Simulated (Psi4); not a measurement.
Single-point calculation, with input and output: C$_{2}$H$_{2}$F$_{4}$

C$_{2}$H$_{2}$F$_{4}$, SMILES FC(F)C(F)F, computed with MP2/def2-QZVPP, RHF (Psi4 1.11).

The geometry was optimised with PBE0/def2-TZVP.

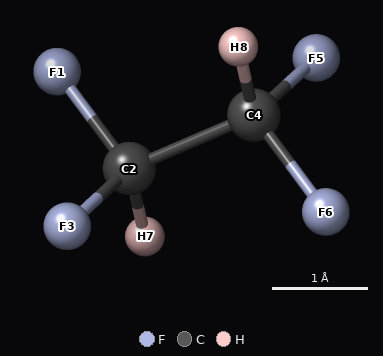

*The structure (ball-and-stick view, seen at a tilt; atoms are numbered from 1 in the order of the input).*

## The input (c2h2f4.in)
```
memory 5500 mb

molecule {
  0 1
  F
  C 1 1.347717
  F 2 1.347863 1 108.37941
  C 2 1.522399 1 108.77829 3 -118.09681
  F 4 1.347794 2 108.78009 1 -62.44078
  F 4 1.347706 5 108.37731 2 118.11526
  H 2 1.094606 1 109.47093 3 119.32996
  H 4 1.09463 6 109.47086 5 -119.33726
  symmetry c1
}

set {
  basis           def2-QZVPP
  reference       rhf
  scf_type        df
  num_frozen_docc 6
}

energy_value = energy('mp2')
print_variables()
```

Run on 2 threads of Intel Xeon (Granite Rapids), 32 GiB of memory available, shared host.

Launched with:
```bash
psi4 -n 2 c2h2f4.in c2h2f4.out
```

## What the program printed
```
Psi4 1.11 release

   => Loading Basis Set <=

    Name: DEF2-QZVPP
    Role: ORBITAL
    Keyword: BASIS

         ---------------------------------------------------------
                                   SCF
                              RHF Reference
                        2 Threads,   5245 MiB Core
         ---------------------------------------------------------

  ==> Geometry <==

    Molecular point group: c1
    Full point group: C1

    Geometry (in Angstrom), charge = 0, multiplicity = 1:

       Center              X                  Y                   Z               Mass
    ------------   -----------------  -----------------  -----------------  -----------------
         F            0.635832579000    -0.338671857984    -1.593768692179    18.998403162730
         C            0.635832579000    -0.338671857984    -0.246051692179    12.000000000000
         F            0.635832579000    -1.617779534789     0.178940328813    18.998403162730
         C           -0.635670846483     0.340156770996     0.244019166641    12.000000000000
         F           -0.632940148297     1.621073673144    -0.175257710271    18.998403162730
         F           -0.638847634971     0.334217107151     1.591708333640    18.998403162730
         H            1.535549336942     0.166844439337     0.118811739611     1.007825032230
         H           -1.535163462337    -0.162646461023    -0.125191858108     1.007825032230

  Running in c1 symmetry.

  Rotational constants: A =      0.17219  B =      0.10522  C =      0.06912 [cm^-1]
  Rotational constants: A =   5162.07192  B =   3154.29161  C =   2072.24147 [MHz]
  Nuclear repulsion =  267.066979976658274

  Charge       = 0
  Multiplicity = 1
  Electrons    = 50
  Nalpha       = 25
  Nbeta        = 25

  ==> Algorithm <==

  SCF Algorithm Type is DF.
  DIIS enabled.
  MOM disabled.
  Fractional occupation disabled.
  Guess Type is SAD.
  Energy threshold   = 1.00e-08
  Density threshold  = 1.00e-08
  Integral threshold = 1.00e-12

  ==> Primary Basis <==

  Basis Set: DEF2-QZVPP
    Blend: DEF2-QZVPP
    Number of shells: 122
    Number of basis functions: 402
    Number of Cartesian functions: 502
    Spherical Harmonics?: true
    Max angular momentum: 4

   => Loading Basis Set <=

    Name: (DEF2-QZVPP AUX)
    Role: JKFIT
    Keyword: DF_BASIS_SCF

  ==> Integral Setup <==

  DFHelper Memory: AOs need 0.588 GiB; user supplied 3.842 GiB.
  SCF_SUBTYPE=INCORE selected. In-core MEM_DF algorithm will be used.
  Using in-core AOs.

  ==> MemDFJK: Density-Fitted J/K Matrices <==

    J tasked:                   Yes
    K tasked:                   Yes
    wK tasked:                   No
    Memory [MiB]:              3933
    Algorithm:                 Core
    Schwarz Cutoff:           1E-12
    Mask sparsity (%):       7.3909
    Fitting Condition:        1E-10

   => Auxiliary Basis Set <=

  Basis Set: (DEF2-QZVPP AUX)
    Blend: DEF2-UNIVERSAL-JKFIT
    Number of shells: 162
    Number of basis functions: 494
    Number of Cartesian functions: 590
    Spherical Harmonics?: true
    Max angular momentum: 4

  Minimum eigenvalue in the overlap matrix is 1.0543928320E-04.
  Reciprocal condition number of the overlap matrix is 1.1799524196E-05.
    Using symmetric orthogonalization.

  ==> Pre-Iterations <==

  SCF Guess: Superposition of Atomic Densities via on-the-fly atomic UHF (no occupation information).

   -------------------------
    Irrep   Nso     Nmo
   -------------------------
     A        402     402
   -------------------------
    Total     402     402
   -------------------------

  ==> Iterations <==

                           Total Energy        Delta E     RMS |[F,P]|

   @DF-RHF iter SAD:  -474.13731286314345   -4.74137e+02   0.00000e+00
   @DF-RHF iter   1:  -474.79166270184277   -6.54350e-01   1.21456e-03 DIIS/ADIIS
   @DF-RHF iter   2:  -474.85835934102568   -6.66966e-02   7.10063e-04 DIIS/ADIIS
   @DF-RHF iter   3:  -474.88052682737521   -2.21675e-02   1.08644e-04 DIIS/ADIIS
   @DF-RHF iter   4:  -474.88167481879589   -1.14799e-03   1.99492e-05 DIIS
   @DF-RHF iter   5:  -474.88172362796001   -4.88092e-05   5.91395e-06 DIIS
   @DF-RHF iter   6:  -474.88172890024572   -5.27229e-06   1.53294e-06 DIIS
   @DF-RHF iter   7:  -474.88172928235133   -3.82106e-07   3.47230e-07 DIIS
   @DF-RHF iter   8:  -474.88172930216911   -1.98178e-08   6.22408e-08 DIIS
   @DF-RHF iter   9:  -474.88172930276062   -5.91513e-10   1.20612e-08 DIIS
   @DF-RHF iter  10:  -474.88172930278330   -2.26805e-11   3.24887e-09 DIIS
  Energy and wave function converged.

  ==> Post-Iterations <==

    Orbital Energies [Eh]
    ---------------------

    Doubly Occupied:

       1A    -26.334449     2A    -26.334418     3A    -26.334369
       4A    -26.334331     5A    -11.434969     6A    -11.434319
       7A     -1.700735     8A     -1.683105     9A     -1.633643
      10A     -1.623451    11A     -1.067095    12A     -0.934472
      13A     -0.829959    14A     -0.822199    15A     -0.805759
      16A     -0.779216    17A     -0.766153    18A     -0.712570
      19A     -0.694699    20A     -0.690841    21A     -0.663832
      22A     -0.650098    23A     -0.638016    24A     -0.614150
      25A     -0.529378

    Virtual:

      26A      0.115903    27A      0.125385    28A      0.162101
      29A      0.176770    30A      0.216800    31A      0.236275
      32A      0.237521    33A      0.288209    34A      0.337730
      35A      0.342768    36A      0.343096    37A      0.372302
      38A      0.393299    39A      0.430987    40A      0.432559
      41A      0.452529    42A      0.456173    43A      0.490403
      44A      0.500018    45A      0.511154    46A      0.521425
      47A      0.545351    48A      0.556831    49A      0.562508
      50A      0.620747    51A      0.638905    52A      0.641910
      53A      0.653398    54A      0.696040    55A      0.731606
      56A      0.770293    57A      0.799934    58A      0.838069
      59A      0.842158    60A      0.869827    61A      0.882738
      62A      0.884147    63A      0.904608    64A      0.904676
      65A      0.971447    66A      0.988255    67A      1.016327
      68A      1.056497    69A      1.061188    70A      1.071284
      71A      1.164225    72A      1.189028    73A      1.237231
      74A      1.248750    75A      1.258491    76A      1.308231
      77A      1.331037    78A      1.342244    79A      1.342865
      80A      1.345652    81A      1.444126    82A      1.499033
      83A      1.619170    84A      1.705510    85A      1.709371
      86A      1.782599    87A      1.846238    88A      1.848041
      89A      1.891794    90A      1.892448    91A      1.900485
      92A      1.901054    93A      1.910817    94A      1.929170
      95A      1.930579    96A      1.973085    97A      1.973192
      98A      1.976759    99A      1.978714   100A      2.003060
     101A      2.034246   102A      2.055801   103A      2.057490
     104A      2.085898   105A      2.150937   106A      2.154218
     107A      2.169415   108A      2.170300   109A      2.182799
     110A      2.211798   111A      2.237970   112A      2.241913
     113A      2.255417   114A      2.279720   115A      2.279993
     116A      2.280841   117A      2.319287   118A      2.327591
     119A      2.343441   120A      2.401180   121A      2.458600
     122A      2.522313   123A      2.538157   124A      2.583383
     125A      2.637725   126A      2.700692   127A      2.712499
     128A      2.727689   129A      2.765757   130A      2.778930
     131A      2.797629   132A      2.866392   133A      2.905355
     134A      2.930198   135A      2.986406   136A      3.032501
     137A      3.052847   138A      3.063990   139A      3.069036
     140A      3.098088   141A      3.173498   142A      3.178998
     143A      3.216568   144A      3.238152   145A      3.242555
     146A      3.270922   147A      3.302747   148A      3.337694
     149A      3.438942   150A      3.574958   151A      3.653251
     152A      3.686997   153A      3.690437   154A      3.692542
     155A      3.742575   156A      3.802271   157A      3.881246
     158A      3.899880   159A      3.964481   160A      4.064085
     161A      4.117296   162A      4.406258   163A      4.465957
     164A      4.470948   165A      4.495860   166A      4.512539
     167A      4.551221   168A      4.564699   169A      4.587653
     170A      4.632417   171A      4.663333   172A      4.668268
     173A      4.673602   174A      4.705789   175A      4.801943
     176A      4.846979   177A      4.883835   178A      4.889634
     179A      4.899889   180A      4.957150   181A      4.979579
     182A      5.027774   183A      5.042243   184A      5.141729
     185A      5.151239   186A      5.183575   187A      5.229098
     188A      5.266661   189A      5.291055   190A      5.342990
     191A      5.361010   192A      5.520173   193A      5.542346
     194A      5.544181   195A      5.557576   196A      5.590200
     197A      5.604705   198A      5.650610   199A      5.678604
     200A      5.743150   201A      5.813107   202A      5.829216
     203A      5.862812   204A      5.889410   205A      5.949752
     206A      5.951685   207A      5.990163   208A      6.034669
     209A      6.046593   210A      6.050396   211A      6.085367
     212A      6.096951   213A      6.109796   214A      6.180201
     215A      6.227437   216A      6.266654   217A      6.274084
     218A      6.284634   219A      6.308982   220A      6.311401
     221A      6.322745   222A      6.361265   223A      6.368632
     224A      6.405192   225A      6.410601   226A      6.449696
     227A      6.496321   228A      6.509165   229A      6.541634
     230A      6.564412   231A      6.566966   232A      6.582433
     233A      6.674412   234A      6.698145   235A      6.733297
     236A      6.784233   237A      6.807624   238A      6.868925
     239A      6.876080   240A      6.883685   241A      6.887931
     242A      6.909083   243A      6.937920   244A      6.973264
     245A      6.995431   246A      7.010594   247A      7.048237
     248A      7.140998   249A      7.222095   250A      7.224963
     251A      7.260079   252A      7.289209   253A      7.330673
     254A      7.357408   255A      7.467010   256A      7.474089
     257A      7.553499   258A      7.555306   259A      7.559128
     260A      7.586124   261A      7.712723   262A      7.713192
     263A      7.734413   264A      7.769225   265A      7.794762
     266A      7.847594   267A      7.927800   268A      7.982743
     269A      8.000648   270A      8.017075   271A      8.035409
     272A      8.085788   273A      8.108023   274A      8.178760
     275A      8.185316   276A      8.221036   277A      8.259147
     278A      8.328621   279A      8.440739   280A      8.697677
     281A      8.714268   282A      8.739356   283A      8.758225
     284A      8.850717   285A      9.073347   286A      9.171239
     287A      9.207571   288A      9.226060   289A      9.234949
     290A      9.658194   291A      9.694420   292A      9.704274
     293A      9.755420   294A      9.811772   295A      9.996776
     296A     10.000977   297A     10.169743   298A     10.284146
     299A     10.311764   300A     10.422818   301A     11.974213
     302A     11.975476   303A     11.976799   304A     11.977483
     305A     11.978439   306A     11.980441   307A     11.982308
     308A     11.983122   309A     11.992115   310A     11.992297
     311A     12.019734   312A     12.021877   313A     12.029443
     314A     12.046577   315A     12.061370   316A     12.070486
     317A     12.171457   318A     12.175231   319A     12.208990
     320A     12.222202   321A     12.285201   322A     12.339601
     323A     12.359465   324A     12.385014   325A     12.446932
     326A     12.448245   327A     12.612315   328A     12.623094
     329A     12.662028   330A     12.709945   331A     12.712681
     332A     12.753515   333A     12.755552   334A     12.765077
     335A     12.860650   336A     12.871405   337A     13.345759
     338A     13.358373   339A     15.285234   340A     15.286241
     341A     15.293060   342A     15.304127   343A     15.327211
     344A     15.353431   345A     15.358467   346A     15.371617
     347A     15.486696   348A     15.495663   349A     15.523461
     350A     15.544937   351A     15.610240   352A     15.643404
     353A     15.671974   354A     15.693402   355A     15.717966
     356A     15.765169   357A     15.865353   358A     15.964175
     359A     16.215429   360A     16.233754   361A     16.243476
     362A     16.311403   363A     16.319597   364A     16.341455
     365A     16.356534   366A     16.451148   367A     16.596665
     368A     16.601327   369A     16.653713   370A     16.710635
     371A     16.721130   372A     16.725431   373A     16.750522
     374A     16.837974   375A     16.971897   376A     16.992742
     377A     16.997004   378A     17.004649   379A     17.085359
     380A     17.104239   381A     17.163946   382A     17.224063
     383A     17.408688   384A     17.420375   385A     17.432786
     386A     17.471965   387A     17.492600   388A     17.540147
     389A     17.541604   390A     17.584305   391A     29.340595
     392A     29.568292   393A     55.813150   394A     55.912179
     395A     56.156113   396A     56.258902   397A    149.882567
     398A    150.059260   399A    289.098446   400A    289.213096
     401A    289.516753   402A    289.648792

    Final Occupation by Irrep:
              A
    DOCC [    25 ]
    NA   [    25 ]
    NB   [    25 ]

  @DF-RHF Final Energy:  -474.88172930278330

   => Energetics <=

    Nuclear Repulsion Energy =            267.0669799766582742
    One-Electron Energy =               -1191.8049701448130691
    Two-Electron Energy =                 449.8562608653714392
    Total Energy =                       -474.8817293027832989

Computation Completed

Properties will be evaluated at   0.000000,   0.000000,   0.000000 [a0]

Properties computed using the SCF density matrix

 Multipole Moments:

 ------------------------------------------------------------------------------------
     Multipole            Electronic (a.u.)      Nuclear  (a.u.)        Total (a.u.)
 ------------------------------------------------------------------------------------

 L = 1.  Multiply by 2.5417464519 to convert [e a0] to [Debye]
 Dipole X            :         -0.0002406            0.0004774            0.0002369
 Dipole Y            :         -0.0029368            0.0050303            0.0020935
 Dipole Z            :          0.0046689           -0.0075115           -0.0028427
 Magnitude           :                                                    0.0035383

 ------------------------------------------------------------------------------------

	total time  =          4 seconds =       0.07 minutes

  //>>>>>>>>>>>>>>>>>>>>>>>>>>>>>>>>>>>//
  //               DFMP2               //
  //<<<<<<<<<<<<<<<<<<<<<<<<<<<<<<<<<<<//

   => Loading Basis Set <=

    Name: (DEF2-QZVPP AUX)
    Role: RIFIT
    Keyword: DF_BASIS_MP2

	 --------------------------------------------------------
	                          DF-MP2
	      2nd-Order Density-Fitted Moller-Plesset Theory
	              RMP2 Wavefunction,   2 Threads

	 --------------------------------------------------------

   => Auxiliary Basis Set <=

  Basis Set: (DEF2-QZVPP AUX)
    Blend: DEF2-QZVPP-RI
    Number of shells: 230
    Number of basis functions: 958
    Number of Cartesian functions: 1288
    Spherical Harmonics?: true
    Max angular momentum: 5

	 --------------------------------------------------------
	                 NBF =   402, NAUX =   958
	 --------------------------------------------------------
	   CLASS    FOCC     OCC    AOCC    AVIR     VIR    FVIR
	   PAIRS       6      25      19     377     377       0
	 --------------------------------------------------------

	-----------------------------------------------------------
	 ==================> DF-MP2 Energies <====================
	-----------------------------------------------------------
	 Reference Energy          =    -474.8817293027832989 [Eh]
	 Singles Energy            =      -0.0000000000000000 [Eh]
	 Same-Spin Energy          =      -0.3594252020902979 [Eh]
	 Opposite-Spin Energy      =      -1.0723953889202584 [Eh]
	 Correlation Energy        =      -1.4318205910105564 [Eh]
	 Total Energy              =    -476.3135498937938337 [Eh]
	-----------------------------------------------------------
	 ================> DF-SCS-MP2 Energies <==================
	-----------------------------------------------------------
	 SCS Same-Spin Scale       =       0.3333333333333333 [-]
	 SCS Opposite-Spin Scale   =       1.2000000000000000 [-]
	 SCS Same-Spin Energy      =      -0.1198084006967660 [Eh]
	 SCS Opposite-Spin Energy  =      -1.2868744667043102 [Eh]
	 SCS Correlation Energy    =      -1.4066828674010761 [Eh]
	 SCS Total Energy          =    -476.2884121701843583 [Eh]
	-----------------------------------------------------------

	total time  =          3 seconds =       0.05 minutes

  Variable Map:
  ----------------------------------------------------------------------------
  "CURRENT CORRELATION ENERGY"           =>      -1.431820591011
  "CURRENT ENERGY"                       =>    -476.313549893794
  "CURRENT REFERENCE ENERGY"             =>    -474.881729302783
  "CUSTOM SCS-MP2 CORRELATION ENERGY"    =>      -1.406682867401
  "CUSTOM SCS-MP2 TOTAL ENERGY"          =>    -476.288412170184
  "DD SOLVATION ENERGY"                  =>       0.000000000000
  "HF KINETIC ENERGY"                    =>     474.582916896992
  "HF POTENTIAL ENERGY"                  =>    -949.464646199775
  "HF TOTAL ENERGY"                      =>    -474.881729302783
  "HF VIRIAL RATIO"                      =>       2.000629631609
  "MP2 CORRELATION ENERGY"               =>      -1.431820591011
  "MP2 DOUBLES ENERGY"                   =>      -1.431820591011
  "MP2 OPPOSITE-SPIN CORRELATION ENERGY" =>      -1.072395388920
  "MP2 SAME-SPIN CORRELATION ENERGY"     =>      -0.359425202090
  "MP2 SINGLES ENERGY"                   =>      -0.000000000000
  "MP2 TOTAL ENERGY"                     =>    -476.313549893794
  "NUCLEAR REPULSION ENERGY"             =>     267.066979976658
  "ONE-ELECTRON ENERGY"                  =>   -1191.804970144813
  "PCM POLARIZATION ENERGY"              =>       0.000000000000
  "PE ENERGY"                            =>       0.000000000000
  "SCF ITERATION ENERGY"                 =>    -474.881729302783
  "SCF ITERATIONS"                       =>      10.000000000000
  "SCF TOTAL ENERGY"                     =>    -474.881729302783
  "SCS-MP2 CORRELATION ENERGY"           =>      -1.406682867401
  "SCS-MP2 TOTAL ENERGY"                 =>    -476.288412170184
  "TWO-ELECTRON ENERGY"                  =>     449.856260865371

  Array Variable Map:
  ----------------------------------------------------------------------------
  "CURRENT DIPOLE"                       =>       0.000236871115 ... -0.002842673971 1 by 3
  "SCF DIPOLE"                           =>       0.000236871115 ... -0.002842673971 1 by 3
  "SCF TOTAL ENERGIES"                   =>    -474.137312863143 ... -474.881729302783 1 by 11

    Psi4 run time: 0:00:07.20
```

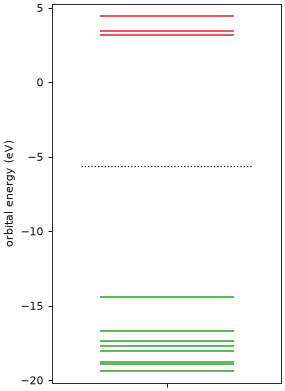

*Orbital energies near the frontier (SCF reference); the dotted line parts filled from empty levels, and levels within 0.02 eV of each other stand side by side.*

Highest filled −14.41 eV, lowest empty 3.15 eV, 17.56 eV apart.

## Summary

```tsv
quantity	value
outcome	converged
total energy	−476.313550 hartree
SCF energy	−474.881729 hartree
MP2 energy	−476.313550 hartree
correlation energy	−1.431821 hartree
basis functions	402
HOMO of the SCF reference	−14.41 eV
LUMO of the SCF reference	3.15 eV
wall time	8.1 s (CPU time 18 s)
peak memory	1.5 GiB
```
